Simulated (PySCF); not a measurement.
## NMR shielding calculation of C4H6F2S2

The run: NMR shielding calculation of C4H6F2S2, SMILES FC(F)C1SCCS1. Method and program: GIAO KT3/6-31G NMR shielding, non-relativistic, gas phase (PySCF 2.14.0).

The geometry comes from this level: GFN2-xTB. Figures and captions count atoms from 1; the log counts them from 0 in places.

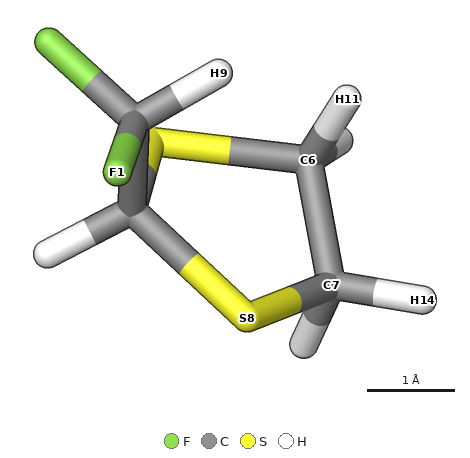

Figure 1. The input geometry (stick view, seen at a tilt; atoms are numbered from 1 in the order of the input). Bond lengths as drawn: C–C 1.51 to 1.52 Å, C–F 1.35 Å, C–H 1.09 to 1.10 Å and C–S 1.81 to 1.84 Å.

## The input
```
{"job": {"kind": "nmr", "xc": "KT3", "basis": "6-31G", "pop": true}, "charge": 0, "multiplicity": 1}
F      2.621611     1.233720    -0.624130
C      1.927290     0.403468     0.185281
F      2.838069    -0.423912     0.745487
C      0.898854    -0.390181    -0.613061
S      0.001098    -1.545296     0.458347
C     -1.337874    -0.363632     0.821421
C     -1.770628     0.220896    -0.501661
S     -0.276989     0.776810    -1.403740
H      1.476087     1.009446     0.985658
H      1.410653    -0.965628    -1.386700
H     -0.965015     0.400426     1.504012
H     -2.138285    -0.924305     1.300151
H     -2.275542    -0.525251    -1.114913
H     -2.410007     1.092966    -0.378318
```

The first line tells a small driver script what to run in PySCF; the rest is the geometry in Å.

Machine: 1 CPU thread, shared host.

Command:
```bash
OMP_NUM_THREADS=1 python <driver script> task.json out
```

## What the program printed
```
coarse grid: 13488 points
cycle   1  E = -1162.4218750657  dE =  1.131e+00  |g| = 8.673e-01  |ddm| = 3.963e+00
cycle   2  E = -1162.0928478963  dE =  3.290e-01  |g| = 1.635e+00  |ddm| = 2.480e+00
cycle   3  E = -1162.5613300900  dE = -4.685e-01  |g| = 1.087e-01  |ddm| = 1.664e+00
cycle   4  E = -1162.5641742920  dE = -2.844e-03  |g| = 5.388e-02  |ddm| = 2.487e-01
cycle   5  E = -1162.5649338230  dE = -7.595e-04  |g| = 1.889e-02  |ddm| = 9.774e-02
cycle   6  E = -1162.5650333183  dE = -9.950e-05  |g| = 2.646e-03  |ddm| = 2.651e-02
cycle   7  E = -1162.5650350306  dE = -1.712e-06  |g| = 1.092e-03  |ddm| = 5.570e-03
final grid: 123768 points
cycle   8  E = -1162.4582071402  dE = -5.726e-05  |g| = 1.699e-02  |ddm| = 3.756e-02
cycle   9  E = -1162.4581070324  dE =  1.001e-04  |g| = 2.930e-02  |ddm| = 4.077e-02
cycle  10  E = -1162.4582555481  dE = -1.485e-04  |g| = 1.462e-03  |ddm| = 2.611e-02
cycle  11  E = -1162.4582561480  dE = -5.999e-07  |g| = 3.027e-04  |ddm| = 2.475e-03
cycle  12  E = -1162.4582561721  dE = -2.410e-08  |g| = 9.947e-05  |ddm| = 4.932e-04
cycle  13  E = -1162.4582561749  dE = -2.796e-09  |g| = 1.012e-05  |ddm| = 1.526e-04
cycle  14  E = -1162.4582561750  dE = -3.365e-11  |g| = 6.061e-06  |ddm| = 2.114e-05
```

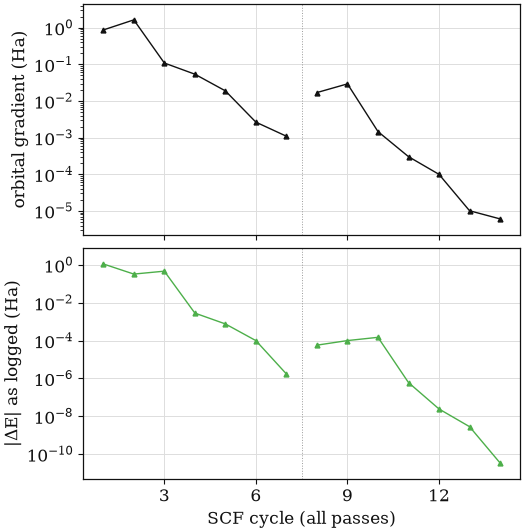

Figure 2. Convergence of the self-consistent field: orbital gradient and size of the energy change against the SCF cycle. The dotted line marks the change from a coarse to the final integration grid. The first 7 cycles use a coarse grid, the final grid takes over at cycle 8, and the field converges after 14 cycles in all.

```
converged SCF energy = -1162.4582561750

GIAO shielding tensors (ppm)
atom      isotropic    diamagn.    paramagn.     s11        s22        s33       span
  0 F      305.557     470.194    -164.637    222.422    342.642    351.607    129.184
  1 C       81.604     246.784    -165.180     59.354     88.571     96.887     37.533
  2 F      284.590     470.229    -185.640    205.709    303.326    344.734    139.025
  3 C      136.808     257.404    -120.597     92.430    156.160    161.833     69.403
  4 S      478.523    1054.385    -575.862    298.901    468.707    667.963    369.062
  5 C      156.619     253.467     -96.848    119.008    170.322    180.527     61.519
  6 C      154.239     253.191     -98.952    112.450    171.816    178.451     66.001
  7 S      488.633    1054.409    -565.776    269.487    505.948    690.466    420.979
  8 H       27.368      27.762      -0.395     24.615     27.897     29.592      4.977
  9 H       28.299      31.379      -3.081     24.853     25.780     34.264      9.411
 10 H       30.203      30.418      -0.215     24.665     28.080     37.865     13.200
 11 H       30.123      31.016      -0.893     24.011     27.661     38.695     14.685
 12 H       29.961      30.803      -0.842     23.627     27.698     38.558     14.931
 13 H       29.910      30.736      -0.826     23.789     27.432     38.509     14.720
```

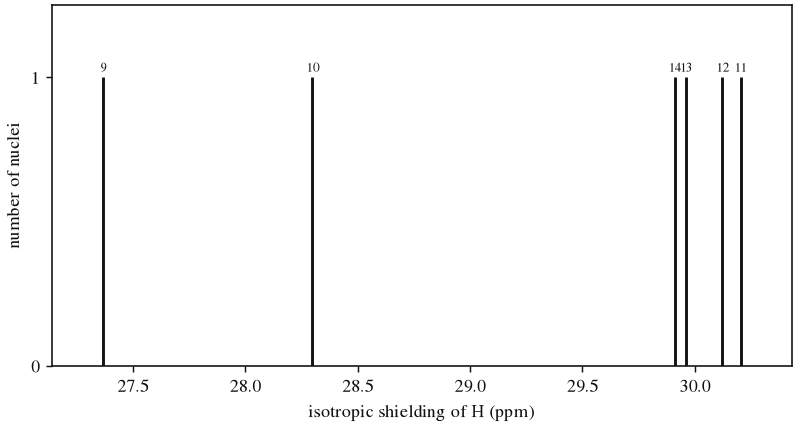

Figure 3. Isotropic shieldings of the hydrogen nuclei in this fixed geometry, labelled by atom number; shielding grows to the right, so chemical shift grows to the left. The least shielded is H9 (27.4 ppm), the most shielded H11 (30.2 ppm).

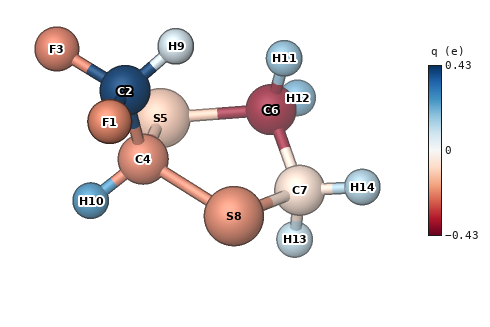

Figure 4. ESP-fitted charges, as the colour of each atom (ball-and-stick view, seen at a tilt; atoms are numbered from 1 in the order of the input). By element: F −0.22 to −0.20, C −0.38 to +0.41, S −0.21 to −0.12 and H +0.07 to +0.26 e.

## Summary

| quantity | value |
| --- | --- |
| outcome | converged |
| total energy | −1162.458256 hartree |
| HOMO | −5.83 eV |
| LUMO | −0.96 eV |
| dipole moment | 3.53 D |
| isotropic shielding, F | 284.6 to 305.6 ppm |
| isotropic shielding, C | 81.6 to 156.6 ppm |
| isotropic shielding, S | 478.5 to 488.6 ppm |
| isotropic shielding, H | 27.4 to 30.2 ppm |
| wall time | 26 s |
| peak memory | 0.5 GiB |

Settings chosen away from the usual ones: KT3/6-31G.

Hardware used: one thread of Intel Xeon Platinum 8488C. The machine was shared with other jobs.
